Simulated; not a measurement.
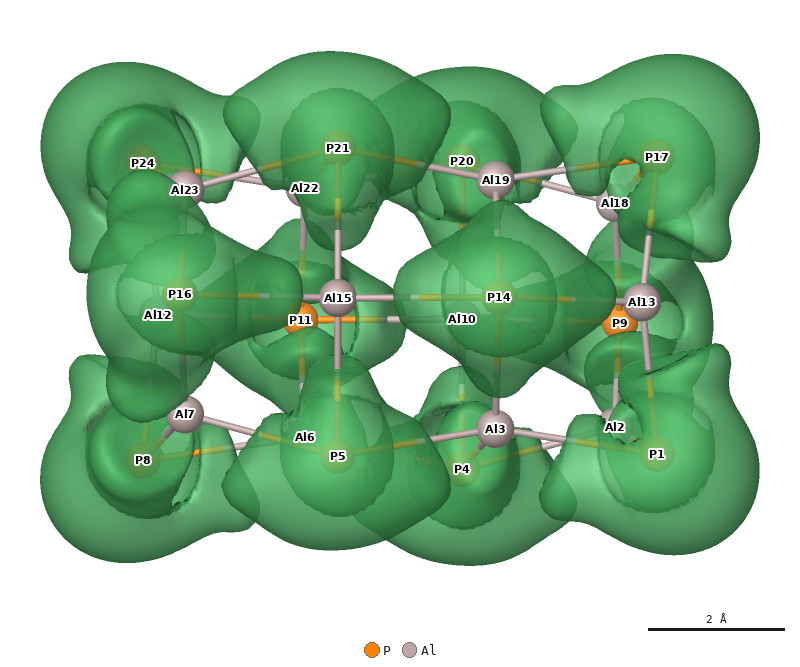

The picture shows: Al₁₂P₁₂ (Al12P12 wurtzite hole rod) (charge +1, doublet). Isosurface of the electron localisation function at 0.75 (green), seen across its widest extent. Core shells and regions of very low density are left out.

Geometry: r2SCAN-D4/def2-SVP.

Method: UKS PBE0-D4/def2-SVP.

```xyz
24

P    -0.0057   -2.5467   -3.6687
Al   -1.6427   -0.9747   -3.3184
Al    0.0317   -2.1508   -1.2804
P    -2.2664   -1.3235   -1.0895
P    -0.0186   -2.6227    1.0925
Al   -1.8793   -1.0382    1.2813
Al   -0.0262   -1.9061    3.3203
P    -2.2035   -1.2654    3.6701
P    -2.1742    1.2567   -3.5986
Al   -1.8247    1.0551   -1.1948
P    -2.2881    1.3275    1.1440
Al   -1.6265    0.9465    3.3674
Al    1.6265   -0.9461   -3.3679
P     2.2874   -1.3278   -1.1443
Al    1.8254   -1.0558    1.1953
P     2.1736   -1.2560    3.5997
P     2.2031    1.2659   -3.6703
Al    0.0257    1.9062   -3.3200
Al    1.8795    1.0381   -1.2815
P     0.0196    2.6227   -1.0920
P     2.2672    1.3222    1.0896
Al   -0.0318    2.1501    1.2799
Al    1.6425    0.9754    3.3185
P     0.0055    2.5475    3.6677
```

Q: Describe the localisation domains.

A: At this value the surface marks out twelve regions on P in which the atom's valence shell and bonds are merged.

Values along some short contacts:
Al–P (2.30 Å): the ELF peaks at about 0.90 in the valence shell of P, 1.1 Å from its nucleus, and is about 0.90 at the midpoint. Al–P (2.34 Å): the ELF peaks at about 0.85 in the valence shell of P, 1.1 Å from its nucleus, and is about 0.85 at the midpoint.

Run time: the PBE0-D4/def2-SVP single point behind this (24 atoms in its input) took 7.5 s (wall time) on one NVIDIA H100 GPU, with 2 threads of AMD EPYC 7R13. Launch command: `dft run in.yaml --threads 2 --pin off --events-out ev --progress --plain --max-ram 22528MiB --backend cuda --devices 0, --max-vram 18GiB`. The host and GPU were shared, so the time is rough. The program was a development build.
